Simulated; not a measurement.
## Collinear magnetic orders of 1 ML Fe on W(001), 1 substrate layers

A self-consistent run ends on one state, which hangs on the start. Several orders of 1 ML Fe on W(001), 1 substrate layers are therefore started and their energies compared.

Main program and level: unnamed code; LDA; plane-wave spin-polarised DFT, collinear, PAW, relaxation of atoms; PAW set soft_1.

### 1. The structure

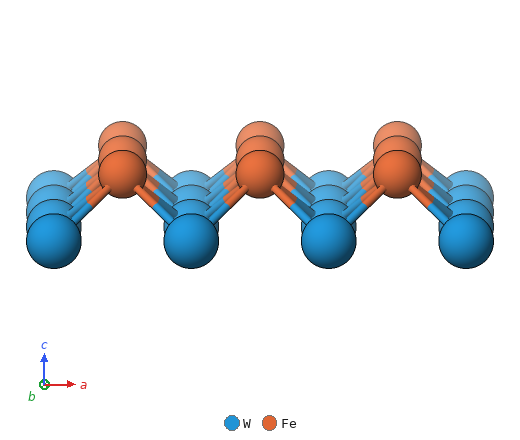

Start, viewed nearly edge on; tungsten blue, iron orange. 3×3×1 cells are drawn. Some periodic images of atoms are drawn too.

The cell holds 2 atoms: 1 W and 1 Fe. Its edges and angles: a = 3.165 Å, b = 3.165 Å, c = 15.382 Å, α = 90.0°, β = 90.0°, γ = 90.0°. pseudomorphic film on the measured substrate lattice, hard-sphere layer spacings, unrelaxed, 14 A of vacuum. Vacuum lies along c.

### 2. A first, coarse relaxation

The free atoms are relaxed at fixed cell.

The input, input.yaml:

```yaml
crystal:
  lattice:
    - [3.16469, 0.0, 0.0]
    - [0.0, 3.16469, 0.0]
    - [0.0, 0.0, 15.382431]
  atoms:
    - { symbol: W, position: [0.0, 0.0, 0.455065] }
    - { symbol: Fe, position: [0.5, 0.5, 0.544935], spin: 2.8 }
magnetization:
  spin_polarized: true
kpoints:
  mp_grid: { grid: [8, 8, 1] }
hamiltonian:
  xc: lda
  pseudopotentials: { kind: paw, paw: { folder: soft_1 }, xc_functional: pbe }
scf:
  occupations: { method: fermi_dirac, width: 0.1 }
  lower_state_search: "off"
relax:
  adjacent_minimum: "off"
  f_tol: 0.05
  max_steps: 40
```

Launch:

```console
> dft run input.yaml --threads 4 --pin off --max-ram 8192MiB --backend cpu --events-out ev --progress --plain --runs-dir out
```

Numbers of over 12 decimals in the logs are rounded to 6 here.

What it wrote:

```text
Engine: dft, aarch64-unknown-linux-gnu
Pseudopotentials: kind: paw
Pseudopotential: W, paw, valence charge 14, recommended cutoff 420 eV (normal), soft_1/W.paw
Pseudopotential: Fe, paw, valence charge 16, recommended cutoff 420 eV (normal), soft_1/Fe.paw
Functional definition: SPW92
  exchange = slater_x
  correlation = pw_c
Crystal: 2 atoms, lattice volume = 154.059 Å³
Basis set: ecut = 420 eV, 3027 PW (Γ)
Bands: 21, of which v1, the nominal top of the filled ones, is band 15 counted from 1 (14 counted from 0)
Symmetry: 8 space group operations
Space group: P4mm (ITA 99), of the structure as read, at distance tolerance 5.4e-5 Å
Magnetic group: BNS 99.163 (UNI 823), of the structure as read, at distance tolerance 5.4e-5 Å
k-points: 15 of 64
Non-local potential: W, projectors of the file, l = 0: 3, l = 1: 2, l = 2: 2, l = 3: 1
Non-local potential: Fe, projectors of the file, l = 0: 3, l = 1: 2, l = 2: 3, l = 3: 1
PAW form: soft (Blöchl's): semilocal exchange-correlation on the pseudo side does not see the compensation charge
PAW frozen core: W, regenerated for the run's functional, and the local potential with it (the file was generated under x = pbe(κ = 0.804, μ = 0.219515), c = pbe(β = 0.066725))
PAW frozen core: Fe, regenerated for the run's functional, and the local potential with it (the file was generated under x = pbe(κ = 0.804, μ = 0.219515), c = pbe(β = 0.066725))
PAW one-centre angular grid: W, 590 points (default); XC on 64 Gauss nodes
PAW one-centre angular grid: Fe, 590 points (default); XC on 64 Gauss nodes
Initial density: superposition of atomic densities (neutral atoms: chi_scale 0, normalization atom)
Starting moments: Σ|m| = 2.8 μB on 1 of 2 sites
Initial wavefunctions: pseudopotential atomic-orbital guess
Functional: x = slater, c = lda
SCF iter   1: F=—  HF=-14547.857992 eV  |F-HF|=—  |Δ(HF+E_count)|=         —  Δρ=9.22e-2 (↑2.34e-2 ↓9.22e-2)  dr2=4.13e1  dr2_m=2.30e0  M=1.547 μB ∫|m|=1.648 μB  β_m=0.30  ethr=3.10e-3  ⟨swp⟩=7.2  Hψ=3275  notcnv=0
preconditioner: auto → LDOS  [metal: Δε(μ)=0.034 eV  Ē_g=4.945 eV  σ=0.100 eV  W_gap=0.08  n_scr=22 (ndim 8)  ℏωp=11.2 eV  f_vac=0.639  D(μ)=3.49/eV (n_scr^D=12)]
spin=Collinear: LDOS preconditioning applied to the charge; magnetization (m = ρ↑ − ρ↓) channel mixes plain (no charge-response kernel on spin).
SCF iter   2: F=—  HF=-14546.203544 eV  |F-HF|=—  |Δ(HF+E_count)|=    1.65e0  Δρ=5.22e-2 (↑1.91e-2 ↓5.22e-2)  dr2=1.78e1  dr2_m=5.79e-1  M=1.701 μB ∫|m|=1.868 μB  β_m=0.30  ethr=3.10e-3  ⟨swp⟩=2.4  Hψ=1240  notcnv=0
SCF iter   3: F=—  HF=-14545.330587 eV  |F-HF|=—  |Δ(HF+E_count)|=   8.73e-1  Δρ=2.71e-2 (↑1.07e-2 ↓2.71e-2)  dr2=2.99e0  dr2_m=2.39e-1  M=2.440 μB ∫|m|=2.792 μB  β_m=1.00  ethr=3.10e-3  ⟨swp⟩=3.9  Hψ=1278  notcnv=0
SCF iter   4: F=—  HF=-14545.240007 eV  |F-HF|=—  |Δ(HF+E_count)|=   9.06e-2  Δρ=6.61e-3 (↑4.37e-3 ↓6.61e-3)  dr2=2.07e-1  dr2_m=1.96e-2  M=2.230 μB ∫|m|=2.741 μB  β_m=0.30  ethr=3.10e-3  ⟨swp⟩=2.2  Hψ=1040  notcnv=0
SCF iter   5: F=—  HF=-14545.268187 eV  |F-HF|=—  |Δ(HF+E_count)|=   2.82e-2  Δρ=4.13e-3 (↑1.60e-3 ↓4.13e-3)  dr2=9.41e-2  dr2_m=5.88e-3  M=2.345 μB ∫|m|=2.893 μB  β_m=1.00  ethr=6.91e-4  ⟨swp⟩=2.3  Hψ=918  notcnv=0
SCF iter   6: F=—  HF=-14545.286314 eV  |F-HF|=—  |Δ(HF+E_count)|=   1.81e-2  Δρ=4.82e-3 (↑1.39e-3 ↓4.82e-3)  dr2=1.47e-1  dr2_m=4.67e-3  M=2.362 μB ∫|m|=2.989 μB  β_m=1.00  ethr=3.14e-4  ⟨swp⟩=1.5  Hψ=653  notcnv=0
SCF iter   7: F=—  HF=-14545.290509 eV  |F-HF|=—  |Δ(HF+E_count)|=   4.20e-3  Δρ=1.26e-3 (↑1.26e-3 ↓1.25e-3)  dr2=1.89e-2  dr2_m=1.64e-4  M=2.329 μB ∫|m|=2.997 μB  β_m=0.30  ethr=3.14e-4  ⟨swp⟩=1.4  Hψ=651  notcnv=0
SCF iter   8: F=—  HF=-14545.299827 eV  |F-HF|=—  |Δ(HF+E_count)|=   9.32e-3  Δρ=4.62e-4 (↑4.62e-4 ↓4.36e-4)  dr2=8.63e-4  dr2_m=1.72e-4  M=2.318 μB ∫|m|=2.993 μB  β_m=0.30  ethr=6.31e-5  ⟨swp⟩=1.1  Hψ=691  notcnv=0
Mixer restart at iter 8: flushing history
[...]
iter 15 did not close the SCF: its close was put off for an unfilled level that stood over its bar (scf_convergence_deferred on its scf_iter line)
SCF iter  15: F=-14545.310576 eV  HF=-14545.310575 eV  |F-HF|=2.81e-7  |Δ(HF+E_count)|=   2.19e-6  Δρ=3.38e-5 (↑2.44e-5 ↓3.38e-5)  dr2=8.34e-7  dr2_m=1.02e-6  M=2.348 μB ∫|m|=3.088 μB  β_m=0.92  ethr=3.03e-9  ⟨swp⟩=1.1  Hψ=1637  notcnv=0
iter 16 did not close the SCF: its close was put off for an unfilled level that stood over its bar (scf_convergence_deferred on its scf_iter line)
SCF iter  16: F=-14545.310577 eV  HF=-14545.310577 eV  |F-HF|=1.36e-7  |Δ(HF+E_count)|=   1.53e-6  Δρ=1.19e-5 (↑1.19e-5 ↓1.12e-5)  dr2=1.19e-7  dr2_m=1.53e-7  M=2.346 μB ∫|m|=3.089 μB  β_m=0.94  ethr=2.78e-9  ⟨swp⟩=1.0  Hψ=1628  notcnv=0
iter 17 did not close the SCF: its close was put off for an unfilled level that stood over its bar (scf_convergence_deferred on its scf_iter line)
SCF iter  17: F=-14545.310577 eV  HF=-14545.310577 eV  |F-HF|=1.48e-7  |Δ(HF+E_count)|=   4.93e-7  Δρ=7.21e-6 (↑3.42e-6 ↓7.21e-6)  dr2=1.70e-7  dr2_m=1.62e-8  M=2.344 μB ∫|m|=3.089 μB  β_m=0.92  ethr=3.98e-10  ⟨swp⟩=1.0  Hψ=1919  notcnv=0
iter 18 did not close the SCF: its close was put off for an unfilled level that stood over its bar (scf_convergence_deferred on its scf_iter line)
SCF iter  18: F=-14545.310577 eV  HF=-14545.310577 eV  |F-HF|=7.87e-8  |Δ(HF+E_count)|=   3.60e-8  Δρ=4.10e-6 (↑2.80e-6 ↓4.10e-6)  dr2=8.07e-8  dr2_m=1.77e-9  M=2.344 μB ∫|m|=3.090 μB  β_m=0.73  ethr=3.98e-10  ⟨swp⟩=1.0  Hψ=1423  notcnv=0
SCF iter  19: F=-14545.310577 eV  HF=-14545.310577 eV  |F-HF|=1.68e-9  |Δ(HF+E_count)|=   1.61e-9  Δρ=7.26e-7 (↑7.26e-7 ↓6.97e-7)  dr2=3.19e-9  dr2_m=5.10e-11  M=2.344 μB ∫|m|=3.090 μB  ethr=2.69e-10  ⟨swp⟩=1.0  Hψ=1382  notcnv=0
SCF 1 converged in 19 iterations: F = -14545.310577 eV  dr2 = 3.19e-9
[...]
relax step   1: F+E_penalty+E_count = -14545.31057728 eV  Δ(F+E_penalty+E_count) = +0.000e0 eV  max|allowed force component| = 2.565e0 eV/Å  Δτ_max = 0.0000 Å  (19 SCF iters, dr2 threshold 6.25e-5 eV, accepted)
[...]
relax step   2: F+E_penalty+E_count = -14546.11619307 eV  Δ(F+E_penalty+E_count) = -8.056e-1 eV  max|allowed force component| = 7.215e-1 eV/Å  Δτ_max = 0.1950 Å  (10 SCF iters, dr2 threshold 1.00e-4 eV, accepted)
[...]
relax step   4: F+E_penalty+E_count = -14546.15324970 eV  Δ(F+E_penalty+E_count) = -1.191e-3 eV  max|allowed force component| = 7.080e-2 eV/Å  Δτ_max = 0.0069 Å  (17 SCF iters, accepted)
[...]
relax step   6: F+E_penalty+E_count = -14546.15369423 eV  Δ(F+E_penalty+E_count) = -4.445e-4 eV  max|allowed force component| = 2.606e-2 eV/Å  Δτ_max = 0.0097 Å  (22 SCF iters, accepted)
No search for a lower state was made along the close's negative reading: the deck asks for none (scf.lower_state_search: off) (following: asked_to_warn; scf.lower_state_search in the input reference).
SCF converged after 22 iterations
Magnetization: 0.0003 μB (15.0002 up, 14.9998 down)
Absolute magnetization: 0.0003 μB (∫|ρ↑−ρ↓|, with the PAW one-centre terms)
Spin contamination: 0.0000 ħ² per cell (⟨S²⟩ above its minimum at these occupations)
Per-site moments (μB) at R_I (Å): [(1.9451019641343625e-6, 0.985734), (0.000258126, 0.985734)]
Free energy (F): -14546.153694 eV
Harris-Foulkes:  -14546.153694 eV  (|F-HF|=1.09e-10)
Internal energy: -14546.023435 eV  (E = F + TS)
E sigma→0 (E₀):  -14546.088565 eV
Entropy (-TS):   -0.130259 eV (-65.130 meV/atom)
Fermi energy:    -0.148938 eV
--- Per-component energies (eV) ---
  E_band       = -903.984899
  E_kinetic    = 751.286352
  E_local      = -18657.570097  (includes V_loc(G=0)·N_el)
  E_nonlocal   = 276.553751
  E_hartree    = 8794.843503
  E_xc         = -370.980187
  E_vxc        = -367.145123  (∫ρ·V_xc dr)
  E_paw        = -9647.520077  (= ΣΔE_a)
  E_vpaw       = -496.796965  (= ΣTr[D̂ρ^β])
  E_aug_tail   = -0.000764  (compensation charges beyond the density's cutoff)
  E_ewald      = 4306.679298
  E_core_change = 0.684786  (= ΣΔE_core)
  E_smearing   = -0.130259  (= −TS)
  E_closure    = -0.000000  (closes the sum)
  Σ components = -14546.153694   (vs F -14546.153694, Δ=0.00e0)
--- Forces (eV/Å), atoms counted from 1 ---
  atom   1  W      0.00000000     0.00000000    -0.02607354
  atom   2  Fe    -0.00000000     0.00000000     0.02604536
  max |Σ_I F_I| component: 2.82e-5 eV/Å
--- Relaxed structure (6 steps of the walk, 5 accepted, 0 SCFs on fresh bases) ---
  F+E_penalty+E_count = -14546.15369423 eV   max|allowed force component| = 2.606e-2 eV/Å
  atoms:
    - { symbol: W, position: [0, 0.0, 0.472750] }
    - { symbol: Fe, position: [0.5, 0.5, 0.527250] }
```

The job ended after 26 s (4 threads of Arm Neoverse V1, shared host; peak memory 0.34 GiB).

Relaxation path:

```
step  energy less that of the first step (eV)  largest force component (eV/Å)
   1                                   0.0000                          2.5654
   2                                  -0.8056                          0.7215
   3                                  -0.8415                          0.0764
   4                                  -0.8427                          0.0708
   5                                  -0.7892                          0.5457
   6                                  -0.8431                          0.0261
```

Relaxation step 5 was tried and not accepted.

Forces are held to the 8 operations that the run works with; a distortion that breaks them can't arise in this run.

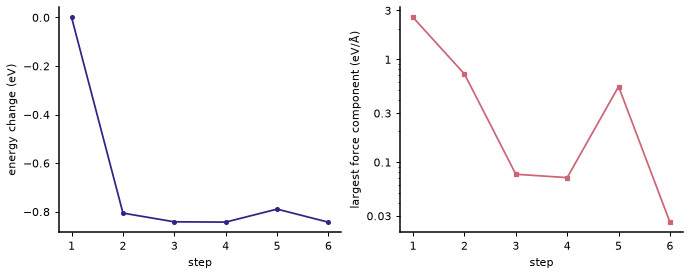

Energy and largest force along the relaxation.

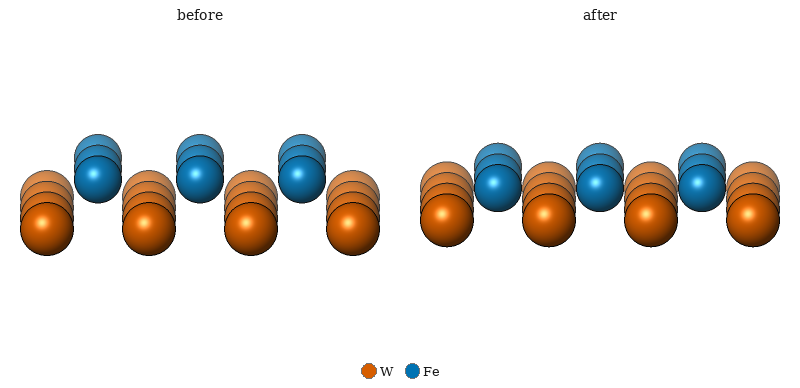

The structure before and after the relaxation, drawn at the same scale.

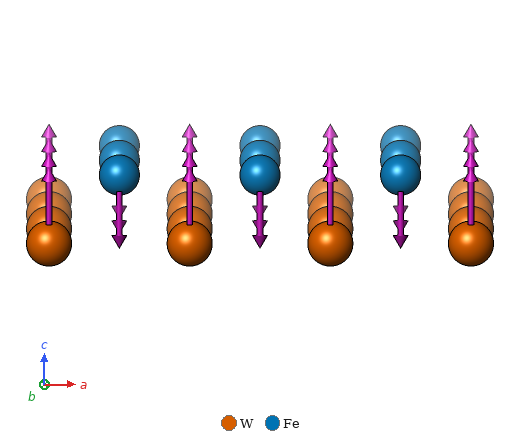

Displacements in the relaxation, exaggerated; the longest in the cell stands for 0.27 Å. 3×3×1 cells are drawn. Some periodic images of atoms are drawn too.

The atoms that moved most (Å):

```
atom     dx     dy      dz  length
  W1  0.000  0.000   0.272   0.272
 Fe2  0.000  0.000  -0.272   0.272
```

The relaxed structure:

```xyz
2
Lattice="3.1647 0.0000 0.0000 0.0000 3.1647 0.0000 0.0000 0.0000 15.3824" Properties=species:S:1:pos:R:3
W     0.0000    0.0000    7.2720
Fe    1.5823    1.5823    8.1104
```

The relaxation ends 422 meV an atom lower, with a largest force component of 0.026 eV/Å.

### 3. Relaxing the structure

The relaxation goes on from the geometry reached so far.

input.yaml, the sections that differ from step 2:

```yaml
crystal:
  lattice:
    - [3.16469, 0.0, 0.0]
    - [0.0, 3.16469, 0.0]
    - [0.0, 0.0, 15.382431]
  atoms:
    - { symbol: W, position: [0.0, 0.0, 0.47274964] }
    - { symbol: Fe, position: [0.5, 0.5, 0.52725036], spin: 2.8 }
kpoints:
  mp_grid: { grid: [12, 12, 1] }
relax:
  adjacent_minimum: "off"
  f_tol: 0.01
  max_steps: 60
# magnetization, hamiltonian, scf: as in step 2
```

What it wrote:

```text
[...]
Crystal: 2 atoms, lattice volume = 154.059 Å³
Basis set: ecut = 420 eV, 3027 PW (Γ)
Bands: 21, of which v1, the nominal top of the filled ones, is band 15 counted from 1 (14 counted from 0)
Symmetry: 8 space group operations
[...]
k-points: 28 of 144
[...]
Starting moments: Σ|m| = 2.8 μB on 1 of 2 sites
[...]
SCF iter   1: F=—  HF=-14548.544985 eV  |F-HF|=—  |Δ(HF+E_count)|=         —  Δρ=9.50e-2 (↑2.42e-2 ↓9.50e-2)  dr2=2.76e1  dr2_m=3.50e0  M=1.090 μB ∫|m|=1.230 μB  β_m=0.30  ethr=3.10e-3  ⟨swp⟩=7.7  Hψ=6549  notcnv=0
[...]
SCF iter  22: F=-14546.155769 eV  HF=-14546.155769 eV  |F-HF|=6.38e-10  |Δ(HF+E_count)|=   1.03e-7  Δρ=9.04e-7 (↑6.69e-7 ↓9.04e-7)  dr2=2.16e-9  dr2_m=1.62e-10  M=0.208 μB ∫|m|=0.230 μB  ethr=1.49e-9  ⟨swp⟩=2.8  Hψ=4331  notcnv=0
SCF 1 converged in 22 iterations: F = -14546.155769 eV  dr2 = 2.16e-9
[...]
relax step   1: F+E_penalty+E_count = -14546.15576895 eV  Δ(F+E_penalty+E_count) = +0.000e0 eV  max|allowed force component| = 1.451e-2 eV/Å  Δτ_max = 0.0000 Å  (22 SCF iters, dr2 threshold 2.50e-6 eV, accepted)
[...]
SCF 2 converged in 15 iterations: F = -14546.155791 eV  dr2 = 8.69e-10
relax step   2: F+E_penalty+E_count = -14546.15579074 eV  Δ(F+E_penalty+E_count) = -2.179e-5 eV  max|allowed force component| = 9.010e-3 eV/Å  Δτ_max = 0.0009 Å  (15 SCF iters, accepted)
SCF converged after 15 iterations
Magnetization: 0.1694 μB (15.0847 up, 14.9153 down)
Absolute magnetization: 0.1880 μB (∫|ρ↑−ρ↓|, with the PAW one-centre terms)
[...]
Per-site moments (μB) at R_I (Å): [(0.00155058, 0.985467), (0.143063, 0.985467)]
Free energy (F): -14546.155791 eV
[...]
Internal energy: -14546.028603 eV  (E = F + TS)
E sigma→0 (E₀):  -14546.092197 eV
Entropy (-TS):   -0.127187 eV (-63.594 meV/atom)
Fermi energy:    -0.155630 eV
[...]
--- Forces (eV/Å), atoms counted from 1 ---
  atom   1  W      0.00000000     0.00000000     0.00901071
  atom   2  Fe    -0.00000000     0.00000000    -0.00900976
  max |Σ_I F_I| component: 9.43e-7 eV/Å
--- Relaxed structure (2 steps of the walk, 2 accepted, 0 SCFs on fresh bases) ---
  F+E_penalty+E_count = -14546.15579074 eV   max|allowed force component| = 9.010e-3 eV/Å
  atoms:
    - { symbol: W, position: [0, 0.0, 0.472810] }
    - { symbol: Fe, position: [0.5, 0.5, 0.527190] }
```

Run time: 19 s. Hardware: 4 threads; peak memory 0.44 GiB.

Hardly anything moved in the relaxation; the energy changed by under 0.2 meV an atom.

### 4. Run 1 (ferro +)

The first start has every moment pointing the same way.

input.yaml, the sections that differ from step 3:

```yaml
crystal:
  lattice:
    - [3.16469, 0.0, 0.0]
    - [0.0, 3.16469, 0.0]
    - [0.0, 0.0, 15.382431]
  atoms:
    - { symbol: W, position: [0.0, 0.0, 0.47280972] }
    - { symbol: Fe, position: [0.5, 0.5, 0.52719028], spin: 2.8 }
checkpoint:
  write: ground.run
  compress: false
  write_wavefunctions: false
  write_every: 100000
# magnetization, kpoints, hamiltonian, scf: as in step 3
# relax: removed
```

What it wrote:

```text
[...]
Crystal: 2 atoms, lattice volume = 154.059 Å³
Basis set: ecut = 420 eV, 3027 PW (Γ)
Bands: 21, of which v1, the nominal top of the filled ones, is band 15 counted from 1 (14 counted from 0)
Symmetry: 8 space group operations
[...]
k-points: 28 of 144
[...]
Starting moments: Σ|m| = 2.8 μB on 1 of 2 sites
[...]
SCF iter   1: F=—  HF=-14548.543855 eV  |F-HF|=—  |Δ(HF+E_count)|=         —  Δρ=9.50e-2 (↑2.42e-2 ↓9.50e-2)  dr2=2.76e1  dr2_m=3.51e0  M=1.088 μB ∫|m|=1.230 μB  β_m=0.30  ethr=3.10e-3  ⟨swp⟩=7.6  Hψ=6529  notcnv=0
[...]
SCF iter  23: F=-14546.155791 eV  HF=-14546.155791 eV  |F-HF|=8.37e-11  |Δ(HF+E_count)|=   4.89e-9  Δρ=2.48e-7 (↑2.48e-7 ↓2.32e-7)  dr2=4.41e-10  dr2_m=3.18e-11  M=0.170 μB ∫|m|=0.188 μB  ethr=1.23e-11  ⟨swp⟩=1.0  Hψ=4103  notcnv=0
SCF 1 converged in 23 iterations: F = -14546.155791 eV  dr2 = 4.41e-10
[...]
SCF converged after 23 iterations
Magnetization: 0.1698 μB (15.0849 up, 14.9151 down)
Absolute magnetization: 0.1885 μB (∫|ρ↑−ρ↓|, with the PAW one-centre terms)
[...]
Per-site moments (μB) at R_I (Å): [(0.00157466, 0.985467), (0.143438, 0.985467)]
Free energy (F): -14546.155791 eV
[...]
Internal energy: -14546.028607 eV  (E = F + TS)
E sigma→0 (E₀):  -14546.092199 eV
Entropy (-TS):   -0.127183 eV (-63.592 meV/atom)
Fermi energy:    -0.155653 eV
[...]
```

Wall time 10 s (4 threads); peak memory 0.41 GiB; 39 s of CPU time.

Site moment by atom:

```
atom  site moment (μB)
  W1             0.002
 Fe2             0.143
```

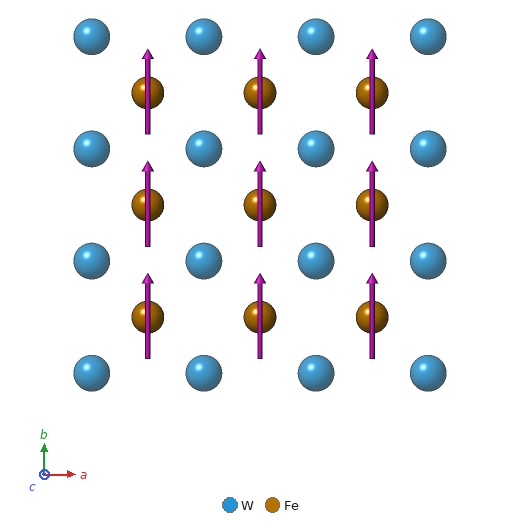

Site moment as arrows, the longest 0.143 μB. Up and down stand for the sign. Arrows give size and sign along the axis of quantisation, drawn up and down the page. 3×3×1 cells are drawn. Some periodic images of atoms are drawn too.

The run ends non-magnetic by the rule used here (no moment over 0.15 μB; the largest is 0.143).

(Part 1 of 2 ends here.)

[Logs and program files are shortened in this print: banners, set-up blocks, solver, clock and traceback lines can be left out without a mark of their own.]

[Logs are printed without paths, hosts, clocks, repeated set-up lines and the standing remarks that a program may print on its own settings, such as how far it seeks lower states.]

[Hosts, paths, dates, database ids (printed as entryN), source tags and the programs' standing remarks are cut or masked in the printed files.]

[Where a cell is said to come from a database of computed structures, the database is the Materials Project.]
